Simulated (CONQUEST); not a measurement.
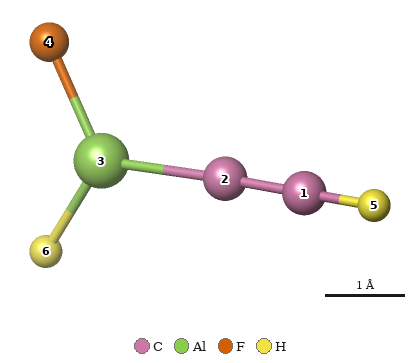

*The structure as given in the input (ball-and-stick view of the molecule without its box, seen at a tilt; atoms are numbered from 1 in the order of the input). An atom can appear more than once, as a periodic image.*

# Geometry relaxation of AlH2C2F (part 1 of 2)

AlH2C2F (6 atoms in the cell), computed with Kohn-Sham DFT of a periodic cell, AM05, PseudoDojo NC PBEsol, no spin polarisation (CONQUEST 1.3).

## The input
```
IO.Title AlH2C2F
IO.Coordinates coords.dat
IO.FractionalAtomicCoords T
IO.Iprint 2
IO.Iprint_init 1
General.NumberOfSpecies 4
General.PseudopotentialType hamann
General.FunctionalType -120135
General.DifferentFunctional T
AtomMove.TypeOfRun sqnm
AtomMove.CalcStress F
Grid.GridCutoff 100
DM.SolutionMethod diagon
Diag.MPMesh T
Diag.GammaCentred T
Diag.MPMeshX 1
Diag.MPMeshY 1
Diag.MPMeshZ 1
Diag.kT 0.00036749
minE.SCTolerance 1e-7
SC.MaxIters 100
IO.AtomChargeOutput T
SC.KerkerPreCondition T
AtomMove.NumSteps 30
AtomMove.WriteExtXYZ T
AtomMove.OutputFreq 1
AtomMove.WriteXSF F
IO.Iprint_SC 1
IO.Iprint_DM 1
AtomMove.MaxForceTol 5e-4
%block ChemicalSpeciesLabel
1 12.010 C
2 26.980 Al
3 19.000 F
4 1.010 H
%endblock
```

Hardware: 1 thread of Intel Xeon @ 2.50GHz (Skylake/Cascade Lake), 16 GiB of memory available, shared host.

Command:
```bash
OMP_NUM_THREADS=1 Conquest
```

## The program's output
```
Simulation cell dimensions:    22.6767 a0 x    22.6767 a0 x    26.4562 a0

      Atomic coordinates (a0)
         Atom         X         Y         Z  Species
            1    9.6987   10.3067   10.3553        1
            2   10.6559   10.6340   12.4057        1
            3   12.2028   11.2411   15.5749        2
            4   11.6658    9.1981   17.8566        3
            5    8.8502   10.0102    8.5504        4
            6   13.9550   13.5579   16.1526        4

         Monkhorst-Pack mesh:   1 x   1 x   1 gamma-centred
        This calculation includes non-local pseudopotentials,
         with a maximum core radius of      8.23709393

    Job title: AlH2C2F
    Job to be run: SQNM atomic relaxation

    Ground state search:
      Support functions represented with PAO basis
      1:1 PAO to SF mapping
      Non-spin-polarised electrons
      Solving for the K matrix using diagonalisation
      Using Fermi-Dirac smearing

    Integration grid size:    108 x  108 x  120

    Integration grid spacing:  0.210 a0 x 0.210 a0 x 0.220 a0

    Number of species:  4
    --------------------------------------------------------
    |   #  mass (au)  Charge (e)  SF Rad (a0)  NSF  Label  |
    --------------------------------------------------------
    |   1     12.010       4.000        6.614   13  C      |
    |   2     26.980       3.000        8.598   13  Al     |
    |   3     19.000       7.000        4.850   13  F      |
    |   4      1.010       1.000        7.055    5  H      |
    --------------------------------------------------------
          SCF tolerance:                 0.00000010
          SCF iterations:               100

    LibXC version:  6. 2. 2
    Using the GGA functional Armiento & Mattsson 05
    Using the GGA functional Armiento & Mattsson 05
    Minimum blocs/proc is    21870. Maximum blocs/proc is    21870
    set_atom_dens: In set_atomic_density, electrons :      20.000000000000

    Screened ion int: energy:     -29.683175052379 Ha

    sqnm: starting SQNM atomic relaxation
    sqnm: Tolerance:   0.0005 Ha/a0 Maximum steps:   30
          Harris-Foulkes Energy            :       -40.023517165679174 Ha
          Harris-Foulkes Energy            :       -39.894144526901329 Ha
          Harris-Foulkes Energy            :       -39.881795328378729 Ha
          Harris-Foulkes Energy            :       -39.879749760317203 Ha
          Harris-Foulkes Energy            :       -39.879519511095062 Ha
          Harris-Foulkes Energy            :       -39.879503113400631 Ha
          Harris-Foulkes Energy            :       -39.879536487377194 Ha
          Harris-Foulkes Energy            :       -39.879599549630250 Ha
          Harris-Foulkes Energy            :       -39.879718726598519 Ha
          Harris-Foulkes Energy            :       -39.879779356999734 Ha
          Harris-Foulkes Energy            :       -39.879875913748528 Ha
          Harris-Foulkes Energy            :       -39.879933858163362 Ha
          Harris-Foulkes Energy            :       -39.879975887383168 Ha
          Harris-Foulkes Energy            :       -39.880013759147360 Ha
          Harris-Foulkes Energy            :       -39.880038955234198 Ha
          Harris-Foulkes Energy            :       -39.880062701916458 Ha
          Harris-Foulkes Energy            :       -39.880079254669198 Ha
          Harris-Foulkes Energy            :       -39.880086863092984 Ha
          Harris-Foulkes Energy            :       -39.880094891889883 Ha
          Harris-Foulkes Energy            :       -39.880099314850384 Ha
          Harris-Foulkes Energy            :       -39.880100014659789 Ha
          Harris-Foulkes Energy            :       -39.880098748256820 Ha
          Harris-Foulkes Energy            :       -39.880097427524639 Ha
          Harris-Foulkes Energy            :       -39.880091739561223 Ha
          Harris-Foulkes Energy            :       -39.880088508714351 Ha
          Harris-Foulkes Energy            :       -39.880085295353936 Ha
          Harris-Foulkes Energy            :       -39.880076339830929 Ha
          Harris-Foulkes Energy            :       -39.880077800064129 Ha
          Harris-Foulkes Energy            :       -39.880073544991205 Ha
          Harris-Foulkes Energy            :       -39.880072817451335 Ha
      PulayMixSC: Reached SCF tolerance of  0.91602E-07 after     30 iterations
      | Number of electrons      =        20.000023
      |* Harris-Foulkes energy   =       -39.880072817451335 Ha
      |* DFT total energy        =       -39.880072422707570 Ha

      force: Forces on atoms (Ha/a0)
      force:  Atom   X              Y              Z
      force:     1  -0.0194670928  -0.0064517274  -0.0420321061
      force:     2   0.0248506047   0.0080309432   0.0541510810
      force:     3   0.0035048335   0.0118497327  -0.0122052244
      force:     4  -0.0043286962  -0.0155193222   0.0165047111
      force:     5  -0.0082622833  -0.0028447081  -0.0176521719
      force:     6   0.0035609005   0.0047820595   0.0009778904

      force: Maximum force :        0.05415108(Ha/a0) on atom         2 in z direction
      force: Force Residual:        0.03430209 Ha/a0
      get_E_and_F: Change in energy during last step of electronic optimisation:  0.72754E-06

    GeomOpt - Iter:    0 MaxF:   0.05415108 Ha/a0 E:     -39.88007282 Ha dE:     0.00000000 Ha

      back_lm: Initial energy is       -39.880073 Ha
          Harris-Foulkes Energy            :       -39.880753039315202 Ha
          Harris-Foulkes Energy            :       -39.880162960162998 Ha
          Harris-Foulkes Energy            :       -39.880091469548532 Ha
          Harris-Foulkes Energy            :       -39.880049862555104 Ha
          Harris-Foulkes Energy            :       -39.880043860208602 Ha
          Harris-Foulkes Energy            :       -39.880044444152418 Ha
          Harris-Foulkes Energy            :       -39.880049171887222 Ha
          Harris-Foulkes Energy            :       -39.880056638304545 Ha
          Harris-Foulkes Energy            :       -39.880061494069700 Ha
          Harris-Foulkes Energy            :       -39.880066253369165 Ha
          Harris-Foulkes Energy            :       -39.880067140782870 Ha
          Harris-Foulkes Energy            :       -39.880066785461260 Ha
          Harris-Foulkes Energy            :       -39.880057289832720 Ha
          Harris-Foulkes Energy            :       -39.880050276318279 Ha
          Harris-Foulkes Energy            :       -39.880051142246515 Ha
          Harris-Foulkes Energy            :       -39.880051480683576 Ha
          Harris-Foulkes Energy            :       -39.880050424339743 Ha
          Harris-Foulkes Energy            :       -39.880048536531866 Ha
          Harris-Foulkes Energy            :       -39.880048055356362 Ha
      PulayMixSC: Reached SCF tolerance of  0.80924E-07 after     19 iterations
      | Number of electrons      =        20.000023
      |* Harris-Foulkes energy   =       -39.880048055356362 Ha
      |* DFT total energy        =       -39.880047924437534 Ha
      get_E_and_F: Change in energy during last step of electronic optimisation:  0.48118E-06
          Harris-Foulkes Energy            :       -39.881919661592931 Ha
          Harris-Foulkes Energy            :       -39.881794257406135 Ha
          Harris-Foulkes Energy            :       -39.881778273148498 Ha
          Harris-Foulkes Energy            :       -39.881767766103465 Ha
          Harris-Foulkes Energy            :       -39.881766735922483 Ha
          Harris-Foulkes Energy            :       -39.881767699989624 Ha
          Harris-Foulkes Energy            :       -39.881769590389382 Ha
          Harris-Foulkes Energy            :       -39.881772615961623 Ha
          Harris-Foulkes Energy            :       -39.881774305607834 Ha
          Harris-Foulkes Energy            :       -39.881775216183669 Ha
          Harris-Foulkes Energy            :       -39.881773979727768 Ha
          Harris-Foulkes Energy            :       -39.881769358729649 Ha
          Harris-Foulkes Energy            :       -39.881755028869883 Ha
          Harris-Foulkes Energy            :       -39.881753466708972 Ha
          Harris-Foulkes Energy            :       -39.881753086914685 Ha
          Harris-Foulkes Energy            :       -39.881752536374663 Ha
          Harris-Foulkes Energy            :       -39.881751240925162 Ha
          Harris-Foulkes Energy            :       -39.881750442949027 Ha
      PulayMixSC: Reached SCF tolerance of  0.83757E-07 after     18 iterations
      | Number of electrons      =        20.000023
      |* Harris-Foulkes energy   =       -39.881750442949027 Ha
      |* DFT total energy        =       -39.881750147189130 Ha
      get_E_and_F: Change in energy during last step of electronic optimisation:  0.79798E-06

      force: Forces on atoms (Ha/a0)
      force:  Atom   X              Y              Z
      force:     1   0.0081833857   0.0030582896   0.0170501254
      force:     2  -0.0027177953  -0.0015209297  -0.0046986515
      force:     3   0.0049570446   0.0082575428  -0.0015523693
      force:     4  -0.0030661072  -0.0110685425   0.0116665162
      force:     5  -0.0111477543  -0.0038604756  -0.0237228901
      force:     6   0.0036797000   0.0049492687   0.0010062145

      force: Maximum force :        0.02372289(Ha/a0) on atom         5 in z direction
      force: Force Residual:        0.01582716 Ha/a0
      back_lm: Exit after    2 iterations with energy       -39.881750 Ha

      Simulation cell dimensions:    22.6767 a0 x    22.6767 a0 x    26.4562 a0

      Atomic coordinates (a0)
         Atom         X         Y         Z  Species
            1    9.6890   10.3034   10.3344        1
            2   10.6683   10.6380   12.4327        1
            3   12.2046   11.2470   15.5689        2
            4   11.6636    9.1904   17.8648        3
            5    8.8461   10.0087    8.5416        4
            6   13.9567   13.5603   16.1531        4
    sqnm: search direction has magnitude          0.01581474

    GeomOpt - Iter:    1 MaxF:   0.02372289 Ha/a0 E:     -39.88175044 Ha dE:    -0.00167763 Ha

    Force Residual:              0.01582716 Ha/a0
    Maximum force:               0.02372289 Ha/a0
    Force tolerance:             0.00050000 Ha/a0
    Energy change:              -0.00167763 Ha
      single_step: initial energy is       -39.881750 Ha
          Harris-Foulkes Energy            :       -39.882470474585382 Ha
          Harris-Foulkes Energy            :       -39.882405413281091 Ha
          Harris-Foulkes Energy            :       -39.882389065940998 Ha
          Harris-Foulkes Energy            :       -39.882384804107751 Ha
          Harris-Foulkes Energy            :       -39.882384766606300 Ha
          Harris-Foulkes Energy            :       -39.882387842430916 Ha
          Harris-Foulkes Energy            :       -39.882390446184644 Ha
          Harris-Foulkes Energy            :       -39.882394272695812 Ha
          Harris-Foulkes Energy            :       -39.882397343151361 Ha
          Harris-Foulkes Energy            :       -39.882398817894824 Ha
          Harris-Foulkes Energy            :       -39.882400037274280 Ha
          Harris-Foulkes Energy            :       -39.882400918619325 Ha
          Harris-Foulkes Energy            :       -39.882402315652016 Ha
          Harris-Foulkes Energy            :       -39.882405625507026 Ha
          Harris-Foulkes Energy            :       -39.882406408938095 Ha
          Harris-Foulkes Energy            :       -39.882398301497410 Ha
          Harris-Foulkes Energy            :       -39.882398893896323 Ha
          Harris-Foulkes Energy            :       -39.882395811698593 Ha
      PulayMixSC: Reached SCF tolerance of  0.97863E-07 after     18 iterations
      | Number of electrons      =        20.000022
      |* Harris-Foulkes energy   =       -39.882395811698593 Ha
      |* DFT total energy        =       -39.882387523223812 Ha
      get_E_and_F: Change in energy during last step of electronic optimisation:  0.30822E-05

      force: Forces on atoms (Ha/a0)
      force:  Atom   X              Y              Z
      force:     1  -0.0109861652  -0.0035798846  -0.0238135460
      force:     2   0.0087241364   0.0025452244   0.0195195454
      force:     3   0.0025825176   0.0025072667   0.0024657675
      force:     4  -0.0016114344  -0.0060141809   0.0063193250
      force:     5  -0.0027379133  -0.0009262886  -0.0057193503
      force:     6   0.0039303398   0.0052520463   0.0011549963

      force: Maximum force :        0.02381355(Ha/a0) on atom         1 in z direction
      force: Force Residual:        0.01498536 Ha/a0

      Simulation cell dimensions:    22.6767 a0 x    22.6767 a0 x    26.4562 a0

      Atomic coordinates (a0)
         Atom         X         Y         Z  Species
            1    9.6970   10.3064   10.3510        1
            2   10.6658   10.6365   12.4285        1
            3   12.2095   11.2554   15.5672        2
            4   11.6605    9.1792   17.8766        3
            5    8.8349   10.0049    8.5178        4
            6   13.9605   13.5653   16.1541        4
    sqnm: search direction has magnitude          0.01188523

    GeomOpt - Iter:    2 MaxF:   0.02381355 Ha/a0 E:     -39.88239581 Ha dE:    -0.00064537 Ha

    Force Residual:              0.01498536 Ha/a0
    Maximum force:               0.02381355 Ha/a0
    Force tolerance:             0.00050000 Ha/a0
    Energy change:              -0.00064537 Ha
      single_step: initial energy is       -39.882396 Ha
          Harris-Foulkes Energy            :       -39.883009068816506 Ha
          Harris-Foulkes Energy            :       -39.882966218831250 Ha
          Harris-Foulkes Energy            :       -39.882962098303558 Ha
          Harris-Foulkes Energy            :       -39.882958424588310 Ha
          Harris-Foulkes Energy            :       -39.882956830835710 Ha
          Harris-Foulkes Energy            :       -39.882957135818543 Ha
          Harris-Foulkes Energy            :       -39.882958329559585 Ha
          Harris-Foulkes Energy            :       -39.882960823494990 Ha
          Harris-Foulkes Energy            :       -39.882962545699456 Ha
          Harris-Foulkes Energy            :       -39.882963534650379 Ha
          Harris-Foulkes Energy            :       -39.882963802297972 Ha
          Harris-Foulkes Energy            :       -39.882959565949136 Ha
          Harris-Foulkes Energy            :       -39.882951276586951 Ha
          Harris-Foulkes Energy            :       -39.882948928011430 Ha
          Harris-Foulkes Energy            :       -39.882947965917339 Ha
          Harris-Foulkes Energy            :       -39.882946894455657 Ha
          Harris-Foulkes Energy            :       -39.882943994230629 Ha
          Harris-Foulkes Energy            :       -39.882944106614886 Ha
          Harris-Foulkes Energy            :       -39.882943848417966 Ha
      PulayMixSC: Reached SCF tolerance of  0.73436E-07 after     19 iterations
      | Number of electrons      =        20.000021
      |* Harris-Foulkes energy   =       -39.882943848417966 Ha
      |* DFT total energy        =       -39.882943301616905 Ha
      get_E_and_F: Change in energy during last step of electronic optimisation:  0.25820E-06

      force: Forces on atoms (Ha/a0)
      force:  Atom   X              Y              Z
      force:     1  -0.0017921211  -0.0004528174  -0.0041120767
      force:     2  -0.0014409784  -0.0008755504  -0.0023547728
      force:     3   0.0022286679  -0.0000424446   0.0062001684
      force:     4  -0.0007128675  -0.0030382049   0.0033243336
      force:     5  -0.0020723588  -0.0006957956  -0.0042791965
      force:     6   0.0037239575   0.0049333151   0.0011889355

      force: Maximum force :        0.00620017(Ha/a0) on atom         3 in z direction
      force: Force Residual:        0.00509287 Ha/a0

      Simulation cell dimensions:    22.6767 a0 x    22.6767 a0 x    26.4562 a0

      Atomic coordinates (a0)
         Atom         X         Y         Z  Species
            1    9.6923   10.3051   10.3404        1
            2   10.6697   10.6372   12.4382        1
            3   12.2142   11.2601   15.5713        2
            4   11.6580    9.1700   17.8863        3
            5    8.8280   10.0025    8.5032        4
            6   13.9659   13.5726   16.1557        4
    sqnm: search direction has magnitude          0.03077560

    GeomOpt - Iter:    3 MaxF:   0.00620017 Ha/a0 E:     -39.88294385 Ha dE:    -0.00054804 Ha

    Force Residual:              0.00509287 Ha/a0
    Maximum force:               0.00620017 Ha/a0
    Force tolerance:             0.00050000 Ha/a0
    Energy change:              -0.00054804 Ha
      single_step: initial energy is       -39.882944 Ha
          Harris-Foulkes Energy            :       -39.883634117336499 Ha
          Harris-Foulkes Energy            :       -39.883505945132583 Ha
          Harris-Foulkes Energy            :       -39.883490309533641 Ha
          Harris-Foulkes Energy            :       -39.883476118375569 Ha
          Harris-Foulkes Energy            :       -39.883470043395164 Ha
          Harris-Foulkes Energy            :       -39.883469021607169 Ha
          Harris-Foulkes Energy            :       -39.883472083205923 Ha
          Harris-Foulkes Energy            :       -39.883478585197103 Ha
          Harris-Foulkes Energy            :       -39.883484031318808 Ha
          Harris-Foulkes Energy            :       -39.883487057206040 Ha
          Harris-Foulkes Energy            :       -39.883487383352559 Ha
          Harris-Foulkes Energy            :       -39.883482860729359 Ha
          Harris-Foulkes Energy            :       -39.883480500813079 Ha
          Harris-Foulkes Energy            :       -39.883477477442725 Ha
          Harris-Foulkes Energy            :       -39.883476611499965 Ha
          Harris-Foulkes Energy            :       -39.883474589248472 Ha
          Harris-Foulkes Energy            :       -39.883476446527951 Ha
          Harris-Foulkes Energy            :       -39.883477461688116 Ha
      PulayMixSC: Reached SCF tolerance of  0.98436E-07 after     18 iterations
      | Number of electrons      =        20.000020
      |* Harris-Foulkes energy   =       -39.883477461688116 Ha
      |* DFT total energy        =       -39.883471497810405 Ha
      get_E_and_F: Change in energy during last step of electronic optimisation: -0.10152E-05

      force: Forces on atoms (Ha/a0)
      force:  Atom   X              Y              Z
      force:     1   0.0007403028   0.0003096666   0.0015139783
      force:     2  -0.0017777429  -0.0006476393  -0.0037022567
      force:     3  -0.0011609455  -0.0010720620  -0.0012993916
      force:     4   0.0000072997  -0.0014728758   0.0022390573
      force:     5   0.0000569148   0.0000575069   0.0001799440
      force:     6   0.0021125594   0.0025626314   0.0011610464

      force: Maximum force :        0.00370226(Ha/a0) on atom         2 in z direction
      force: Force Residual:        0.00270825 Ha/a0

      Simulation cell dimensions:    22.6767 a0 x    22.6767 a0 x    26.4562 a0

      Atomic coordinates (a0)
         Atom         X         Y         Z  Species
            1    9.6830   10.3029   10.3189        1
            2   10.6630   10.6325   12.4285        1
            3   12.2291   11.2624   15.6079        2
            4   11.6531    9.1505   17.9066        3
            5    8.8125    9.9972    8.4709        4
            6   13.9870   13.6007   16.1620        4
    sqnm: search direction has magnitude          0.00574655

    GeomOpt - Iter:    4 MaxF:   0.00370226 Ha/a0 E:     -39.88347746 Ha dE:    -0.00053361 Ha
```

Run time: the AM05 relaxation behind this took 19 min (wall time) on one thread of Intel Xeon Platinum 8259CL (Skylake/Cascade Lake). The machine was shared with other jobs.
